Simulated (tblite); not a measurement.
## Geometry relaxation of C4HBrN4S

System: C4HBrN4S.
Method: GFN2-xTB geometry optimisation, gas phase (tblite 0.8.0).

It belongs to a series of runs on one base structure; here: H replaced by Br.

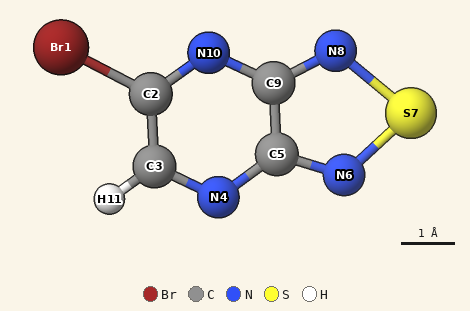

*The structure as given in the input (ball-and-stick view, seen on its broad side; atoms are numbered from 1 in the order of the input).*

Key numbers:

- outcome: converged
- total energy: −764.0452 eV
- hardware: 1 CPU thread, shared host
- peak memory: 0.18 GiB

The input:
```
{"job": {"kind": "relax", "xc": "GFN2-xTB", "basis": "xTB"}, "charge": 0, "multiplicity": 1}
Br     3.153000     1.104400     1.093000
C      1.498700     0.412000     0.419300
C      1.484100    -0.686500    -0.403200
N      0.304500    -1.137000    -0.860600
C     -0.834400    -0.501900    -0.442500
N     -2.085500    -0.805100    -0.783900
S     -3.396200     0.130200    -0.177500
N     -2.024700     1.062800     0.650400
C     -0.828200     0.573100     0.374000
N      0.373100     1.025500     0.817400
H      2.361100    -1.174900    -0.712400
```

The first line tells a small driver script what to run in tblite; the rest is the geometry in Å.

Command:
```bash
OMP_NUM_THREADS=1 python <driver script> task.json out
```

The program's output:
```
step      E/eV     max force
  0    -762.13073    7.706
  1    -763.28196    5.279
  2    -763.83589    1.683
  3    -763.94234    0.848
  4    -764.00102    0.544
  5    -764.02662    0.396
  6    -764.04042    0.246
  7    -764.04422    0.116
  8    -764.04485    0.052
  9    -764.04500    0.032
 10    -764.04506    0.026
 11    -764.04510    0.020
 12    -764.04513    0.019
 13    -764.04516    0.011
 14    -764.04517    0.005
```

Trajectory as extended XYZ (Å, eV, eV/Å), 15 frames, from step=0 to step=14:
```
11
Properties=species:S:1:pos:R:3:forces:R:3 step=0 energy=-762.13073
Br    3.1530    1.1044    1.0930   -0.5190  -0.1190  -0.1550
C     1.4987    0.4120    0.4193   -2.1330   2.1310   1.6930
C     1.4841   -0.6865   -0.4032   -2.9960  -1.0220  -1.2200
N     0.3045   -1.1370   -0.8606    0.6950   0.3000   0.5110
C    -0.8344   -0.5019   -0.4425   -0.8730  -2.9140  -2.4930
N    -2.0855   -0.8051   -0.7839   -2.0990  -1.3060  -1.1620
S    -3.3962    0.1302   -0.1775    7.6770   0.0200   0.6690
N    -2.0247    1.0628    0.6504   -1.8220   0.5400   0.2610
C    -0.8282    0.5731    0.3740   -0.2340   2.8700   2.2330
N     0.3731    1.0255    0.8174    1.5680   0.1080   0.0750
H     2.3611   -1.1749   -0.7124    0.7350  -0.6070  -0.4110
11
Properties=species:S:1:pos:R:3:forces:R:3 step=1 energy=-763.28196
Br    3.1455    1.1027    1.0908   -0.3810  -0.0750  -0.1050
C     1.4682    0.4425    0.4435   -0.0610  -0.5510  -0.2690
C     1.4413   -0.7011   -0.4206    0.4390   0.6000   0.3600
N     0.3144   -1.1327   -0.8533   -1.1710  -0.9050  -0.6460
C    -0.8468   -0.5436   -0.4781   -1.1340   0.6840   0.2990
N    -2.1155   -0.8238   -0.8005   -0.2610  -1.0540  -0.8270
S    -3.2865    0.1304   -0.1679    5.2010   0.4470   0.7880
N    -2.0508    1.0705    0.6541   -0.7790   0.1550   0.0580
C    -0.8315    0.6141    0.4059   -0.5480  -0.6030  -0.4840
N     0.3955    1.0271    0.8184   -0.9400   1.3210   0.8750
H     2.3716   -1.1836   -0.7183   -0.3650  -0.0190  -0.0480
11
Properties=species:S:1:pos:R:3:forces:R:3 step=2 energy=-763.83589
Br    3.1347    1.1005    1.0878   -0.3730  -0.0920  -0.1100
C     1.4530    0.4457    0.4493   -0.0740  -0.5790  -0.3810
C     1.4302   -0.6961   -0.4216    0.0000   0.3650   0.2370
N     0.2962   -1.1483   -0.8625   -0.8870  -0.1470  -0.1160
C    -0.8746   -0.5493   -0.4886    0.8280   0.5930   0.4740
N    -2.1343   -0.8528   -0.8242    1.2900  -0.9030  -0.5940
S    -3.1350    0.1393   -0.1482    0.0440   0.9340   0.7310
N    -2.0779    1.0771    0.6569    0.6480  -0.1390  -0.0410
C    -0.8437    0.6212    0.4111    0.6850  -0.7360  -0.5430
N     0.3874    1.0535    0.8360   -1.4760   0.5040   0.2570
H     2.3693   -1.1879   -0.7219   -0.6850   0.2000   0.0870
11
Properties=species:S:1:pos:R:3:forces:R:3 step=3 energy=-763.94234
Br    3.1280    1.0989    1.0858   -0.4320  -0.1090  -0.1250
C     1.4480    0.4407    0.4466   -0.5340  -0.0630  -0.0510
C     1.4250   -0.6922   -0.4201   -0.2370   0.2020   0.1230
N     0.2835   -1.1506   -0.8637   -0.1530  -0.1100  -0.0580
C    -0.8648   -0.5455   -0.4860    0.3340   0.2820   0.2200
N    -2.1193   -0.8693   -0.8357    0.7840  -0.0710  -0.0010
S    -3.1164    0.1534   -0.1356   -0.0010   0.1730   0.1440
N    -2.0722    1.0761    0.6569    0.8390  -0.1220  -0.0140
C    -0.8344    0.6152    0.4069    0.3630  -0.4470  -0.3510
N     0.3679    1.0621    0.8405   -0.3260   0.0720   0.0270
H     2.3603   -1.1861   -0.7214   -0.6350   0.1930   0.0840
11
Properties=species:S:1:pos:R:3:forces:R:3 step=4 energy=-764.00102
Br    3.1155    1.0958    1.0822   -0.4260  -0.1080  -0.1200
C     1.4325    0.4391    0.4458   -0.2710   0.1530   0.1060
C     1.4159   -0.6869   -0.4176   -0.3500   0.0140  -0.0050
N     0.2763   -1.1539   -0.8653    0.2840  -0.1090  -0.0470
C    -0.8553   -0.5398   -0.4819    0.1130  -0.1530  -0.1130
N    -2.0985   -0.8772   -0.8403    0.1570   0.3430   0.2650
S    -3.1034    0.1618   -0.1278    0.1280  -0.2210  -0.1480
N    -2.0529    1.0735    0.6567    0.5390  -0.0730  -0.0070
C    -0.8237    0.6051    0.3990    0.1160  -0.0220  -0.0390
N     0.3554    1.0669    0.8429    0.1590   0.0270   0.0400
H     2.3434   -1.1816   -0.7196   -0.4490   0.1490   0.0660
11
Properties=species:S:1:pos:R:3:forces:R:3 step=5 energy=-764.02662
Br    3.1015    1.0922    1.0782   -0.3370  -0.0850  -0.0920
C     1.4219    0.4400    0.4467   -0.0900   0.2140   0.1500
C     1.4056   -0.6838   -0.4163   -0.1660   0.0100   0.0180
N     0.2766   -1.1581   -0.8673    0.2090  -0.1750  -0.1180
C    -0.8481   -0.5396   -0.4819    0.0730  -0.2650  -0.1950
N    -2.0855   -0.8765   -0.8390   -0.1450   0.3020   0.2110
S    -3.0920    0.1631   -0.1254    0.0910  -0.2360  -0.1630
N    -2.0350    1.0710    0.6565    0.1540   0.0020   0.0150
C    -0.8162    0.5996    0.3944    0.0970   0.1180   0.0760
N     0.3497    1.0714    0.8458    0.3500   0.0300   0.0610
H     2.3269   -1.1767   -0.7176   -0.2370   0.0870   0.0370
11
Properties=species:S:1:pos:R:3:forces:R:3 step=6 energy=-764.04042
Br    3.0869    1.0886    1.0741   -0.1680  -0.0370  -0.0410
C     1.4149    0.4433    0.4492    0.1240   0.0670   0.0480
C     1.3980   -0.6808   -0.4144   -0.1120   0.0060   0.0200
N     0.2781   -1.1646   -0.8715    0.1690  -0.1450  -0.1040
C    -0.8416   -0.5432   -0.4845   -0.0040  -0.1510  -0.1120
N    -2.0795   -0.8726   -0.8358   -0.1920   0.1140   0.0670
S    -3.0830    0.1614   -0.1256    0.0060  -0.1040  -0.0710
N    -2.0224    1.0697    0.6566   -0.0440   0.0190   0.0080
C    -0.8091    0.5973    0.3922    0.0720   0.1130   0.0820
N     0.3506    1.0758    0.8494    0.1640   0.0960   0.0960
H     2.3126   -1.1721   -0.7157   -0.0150   0.0210   0.0080
11
Properties=species:S:1:pos:R:3:forces:R:3 step=7 energy=-764.04422
Br    3.0797    1.0869    1.0722   -0.0480  -0.0060  -0.0080
C     1.4154    0.4447    0.4503    0.0440   0.0420   0.0270
C     1.3940   -0.6795   -0.4133    0.0510  -0.0140   0.0110
N     0.2812   -1.1691   -0.8747   -0.0460  -0.0740  -0.0650
C    -0.8397   -0.5462   -0.4867    0.0060  -0.0610  -0.0460
N    -2.0805   -0.8698   -0.8340   -0.0640  -0.0180  -0.0220
S    -3.0807    0.1595   -0.1266   -0.0410   0.0230   0.0210
N    -2.0191    1.0695    0.6568   -0.0540  -0.0010  -0.0090
C    -0.8055    0.5980    0.3925    0.0290   0.0370   0.0270
N     0.3528    1.0792    0.8524    0.0890   0.0530   0.0520
H     2.3079   -1.1703   -0.7149    0.0350   0.0180   0.0110
11
Properties=species:S:1:pos:R:3:forces:R:3 step=8 energy=-764.04485
Br    3.0782    1.0866    1.0719   -0.0030   0.0060   0.0050
C     1.4164    0.4456    0.4509    0.0280  -0.0190  -0.0160
C     1.3945   -0.6797   -0.4130   -0.0350  -0.0200  -0.0080
N     0.2810   -1.1709   -0.8762    0.0210  -0.0150  -0.0120
C    -0.8396   -0.5476   -0.4878   -0.0210   0.0020  -0.0020
N    -2.0820   -0.8695   -0.8339   -0.0120  -0.0270  -0.0240
S    -3.0816    0.1594   -0.1266   -0.0290   0.0330   0.0280
N    -2.0197    1.0694    0.6566    0.0000  -0.0080  -0.0100
C    -0.8048    0.5987    0.3931    0.0260   0.0060   0.0050
N     0.3549    1.0804    0.8536   -0.0220   0.0340   0.0250
H     2.3081   -1.1698   -0.7147    0.0480   0.0100   0.0080
11
Properties=species:S:1:pos:R:3:forces:R:3 step=9 energy=-764.04500
Br    3.0781    1.0867    1.0720    0.0010   0.0050   0.0040
C     1.4171    0.4455    0.4508   -0.0160  -0.0030  -0.0040
C     1.3942   -0.6801   -0.4131    0.0030  -0.0140  -0.0040
N     0.2813   -1.1714   -0.8766   -0.0200  -0.0040  -0.0050
C    -0.8401   -0.5478   -0.4880   -0.0040   0.0010  -0.0020
N    -2.0827   -0.8698   -0.8343    0.0000  -0.0100  -0.0090
S    -3.0824    0.1598   -0.1262   -0.0100   0.0200   0.0190
N    -2.0201    1.0693    0.6564    0.0180  -0.0060  -0.0060
C    -0.8045    0.5991    0.3933    0.0050  -0.0090  -0.0080
N     0.3551    1.0810    0.8542   -0.0010   0.0030   0.0020
H     2.3092   -1.1697   -0.7145    0.0240   0.0170   0.0120
11
Properties=species:S:1:pos:R:3:forces:R:3 step=10 energy=-764.04506
Br    3.0780    1.0868    1.0721    0.0000   0.0030   0.0030
C     1.4170    0.4455    0.4507   -0.0140  -0.0040  -0.0030
C     1.3942   -0.6805   -0.4132    0.0000  -0.0080  -0.0020
N     0.2811   -1.1716   -0.8768   -0.0090  -0.0020  -0.0020
C    -0.8403   -0.5479   -0.4881   -0.0040  -0.0010  -0.0040
N    -2.0829   -0.8700   -0.8345   -0.0040   0.0070   0.0040
S    -3.0827    0.1603   -0.1258    0.0020   0.0050   0.0080
N    -2.0199    1.0692    0.6563    0.0160   0.0010   0.0000
C    -0.8042    0.5990    0.3933    0.0020  -0.0100  -0.0080
N     0.3552    1.0813    0.8544   -0.0030  -0.0080  -0.0070
H     2.3099   -1.1693   -0.7142    0.0150   0.0170   0.0120
11
Properties=species:S:1:pos:R:3:forces:R:3 step=11 energy=-764.04510
Br    3.0778    1.0869    1.0722   -0.0030   0.0010   0.0010
C     1.4166    0.4453    0.4505   -0.0050  -0.0050  -0.0020
C     1.3939   -0.6809   -0.4133   -0.0010   0.0000   0.0010
N     0.2808   -1.1720   -0.8771    0.0020  -0.0020  -0.0010
C    -0.8405   -0.5481   -0.4884   -0.0010  -0.0040  -0.0050
N    -2.0831   -0.8701   -0.8346   -0.0090   0.0150   0.0100
S    -3.0827    0.1607   -0.1253    0.0100  -0.0040   0.0000
N    -2.0193    1.0691    0.6562    0.0070   0.0060   0.0050
C    -0.8039    0.5987    0.3931   -0.0050  -0.0070  -0.0070
N     0.3551    1.0814    0.8545    0.0000  -0.0140  -0.0120
H     2.3107   -1.1686   -0.7137    0.0050   0.0150   0.0110
11
Properties=species:S:1:pos:R:3:forces:R:3 step=12 energy=-764.04513
Br    3.0775    1.0870    1.0722   -0.0040  -0.0010  -0.0010
C     1.4163    0.4451    0.4504    0.0040  -0.0050   0.0000
C     1.3937   -0.6812   -0.4134    0.0010   0.0040   0.0020
N     0.2806   -1.1723   -0.8774    0.0070  -0.0020   0.0000
C    -0.8407   -0.5483   -0.4887    0.0000  -0.0050  -0.0050
N    -2.0835   -0.8699   -0.8345   -0.0080   0.0130   0.0090
S    -3.0827    0.1611   -0.1248    0.0090  -0.0050  -0.0020
N    -2.0187    1.0692    0.6562   -0.0020   0.0080   0.0070
C    -0.8037    0.5984    0.3928   -0.0050  -0.0030  -0.0050
N     0.3551    1.0813    0.8543   -0.0010  -0.0140  -0.0130
H     2.3114   -1.1677   -0.7131   -0.0010   0.0100   0.0080
11
Properties=species:S:1:pos:R:3:forces:R:3 step=13 energy=-764.04516
Br    3.0772    1.0871    1.0723   -0.0040  -0.0020  -0.0020
C     1.4162    0.4448    0.4503    0.0080  -0.0030   0.0010
C     1.3936   -0.6815   -0.4134    0.0010   0.0060   0.0020
N     0.2806   -1.1726   -0.8776    0.0080  -0.0010   0.0000
C    -0.8408   -0.5485   -0.4890    0.0020  -0.0040  -0.0030
N    -2.0840   -0.8695   -0.8343   -0.0040   0.0040   0.0030
S    -3.0826    0.1614   -0.1244    0.0040  -0.0010   0.0000
N    -2.0182    1.0693    0.6563   -0.0060   0.0060   0.0050
C    -0.8036    0.5981    0.3924   -0.0060   0.0000  -0.0020
N     0.3550    1.0809    0.8540    0.0000  -0.0080  -0.0080
H     2.3121   -1.1668   -0.7125   -0.0040   0.0040   0.0030
11
Properties=species:S:1:pos:R:3:forces:R:3 step=14 energy=-764.04517
Br    3.0771    1.0871    1.0723   -0.0030  -0.0020  -0.0010
C     1.4163    0.4446    0.4502    0.0050  -0.0010   0.0010
C     1.3936   -0.6815   -0.4134    0.0020   0.0030   0.0000
N     0.2806   -1.1727   -0.8777    0.0040   0.0000   0.0000
C    -0.8408   -0.5487   -0.4891    0.0000  -0.0020  -0.0010
N    -2.0842   -0.8694   -0.8342    0.0000  -0.0010   0.0000
S    -3.0825    0.1615   -0.1243    0.0000   0.0020   0.0010
N    -2.0182    1.0695    0.6564   -0.0040   0.0020   0.0020
C    -0.8037    0.5980    0.3923   -0.0010   0.0010  -0.0010
N     0.3550    1.0806    0.8537   -0.0010  -0.0020  -0.0030
H     2.3123   -1.1664   -0.7122   -0.0020   0.0000   0.0010
```

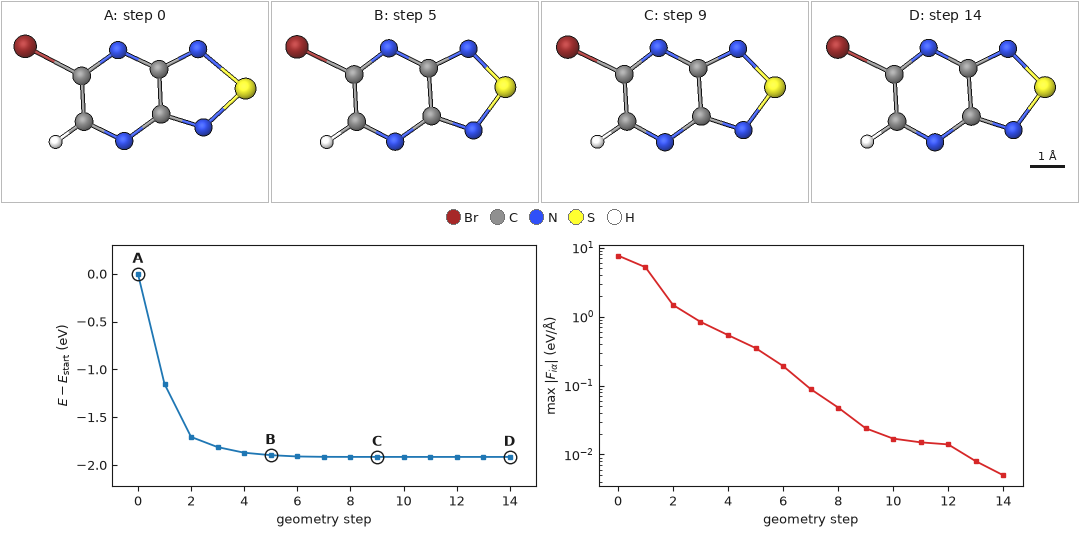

*Frames of the relaxation (ball-and-stick view, seen on its broad side) above the curves, on which the letters mark them (steps are counted from 0).*

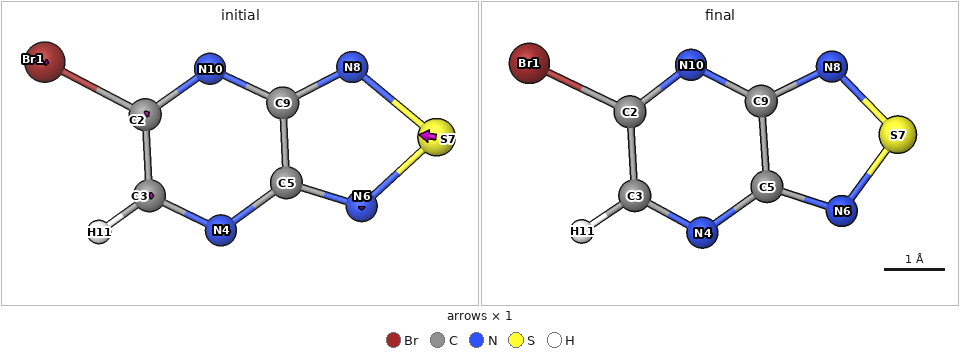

*Before (left) and after (right) the relaxation, at one scale (ball-and-stick view, seen on its broad side). The pink arrows give the displacements, at true length.*

After 14 geometry steps the energy has fallen by 1.914 eV. Largest force component: 7.7 eV/Å at the start, 0.005 eV/Å at the end. S7 moves most after the best rigid fit: 0.32 Å. Largest moves by element: S 0.32 Å, C 0.09 Å, N 0.08 Å, Br 0.08 Å, H 0.05 Å. Among the contacts that change: S7–N8 1.854 → 1.602 Å, N6–S7 1.721 → 1.601 Å, C5–C9 1.350 → 1.447 Å, C2–C3 1.372 → 1.419 Å. Among the angles that change: N6–S7–N8 82.4° → 99.6°, C5–N6–S7 120.1° → 108.2°, S7–N8–C9 112.9° → 108.0°. (Atoms are counted from 1 in the order of the input.)

The GFN2-xTB geometry optimisation behind this (11 atoms in its input) took 0.1 s (wall time) on one thread of Arm Neoverse V2. The machine was shared with other jobs, which can slow a run.
